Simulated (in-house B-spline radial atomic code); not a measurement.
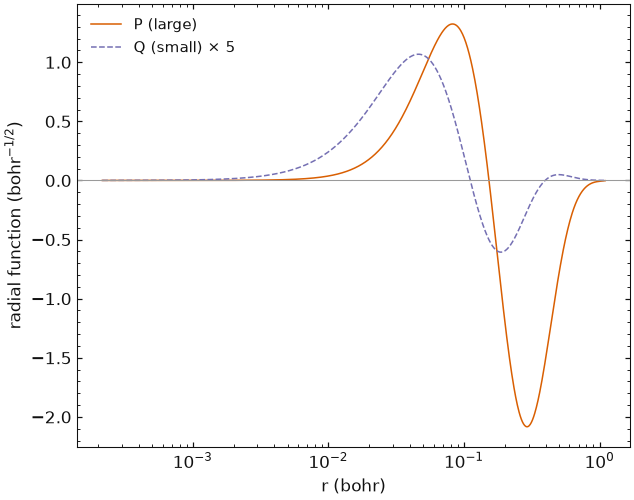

The Np⁵⁰⁺ ion; electrons: [He] 2s2 2p5 3s2 3p6 3d10 4s2 4p6 4d8 (2p1/2: 2, 2p3/2: 3, 4d3/2: 3.2, 4d5/2: 4.8). Level of theory: Dirac-Hartree-Fock, average of configuration, Fermi nucleus, basis-set limit. Computed with an in-house B-spline radial code.

```
Z = 93
electrons = 43.0
configuration = 1s2 2s2 2p-2 2p+3 3s2 3p6 3d10 4s2 4p6 4d8
hamiltonian = dirac
method = hf
spin_polarised = False
nucleus = fermi
rms_radius = 5.743554869145866
mass_number = 237
atomic_mass = 237.04817164
speed_of_light = 137.035999084
```

The plot shows the large and small radial components of the 4d3/2 spinor.

Question: Describe it and give its main numbers.

Answer: The spinor has κ = 2: the large component has l = 2 and 1 radial node (r = 0.153 bohr), the small one has l = 1. The small component carries 0.39 % of the norm; ⟨r⟩ = 0.301 bohr and the eigenvalue is −2988 eV.

The run behind this took 0.32 s on one thread (processor not recorded).
